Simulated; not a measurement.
# Amorphous Ge₂Sb₂Te₅ with 8 at. % N: density of states

Amorphous Ge₂Sb₂Te₅ with 8 at. % N. The cell has 78 atoms. It was melted and quenched with a machine-learned potential, then relaxed with the functional used here. Computed with PBE (a plane-wave cutoff of 420 eV and the Γ point alone). The curves show what each element contributes.

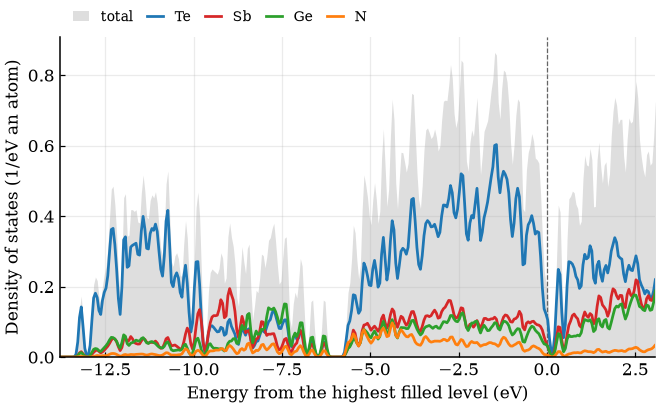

Filled and empty levels are 0.3 eV apart. Only the Γ point was run; other k-points may narrow this a little. The uppermost 1.5 eV of filled states are mostly Te p (about 65 %), then Sb p (15 %). In the first eV above the gap, Te p has the largest share (about 50 %). Gaps from PBE are as a rule too small. Spin–orbit coupling is left out. Another cell of the same composition would give somewhat different levels, above all at the edges of the gap, where single levels can stand apart from the rest.

The run (SCF and DOS, PBE+D3(BJ), Ge8Sb8Te20N3, 78 atoms, k-mesh 1×1×1, cutoff 420 eV) took 53 s on 4 threads of Arm Neoverse V2, shared host.
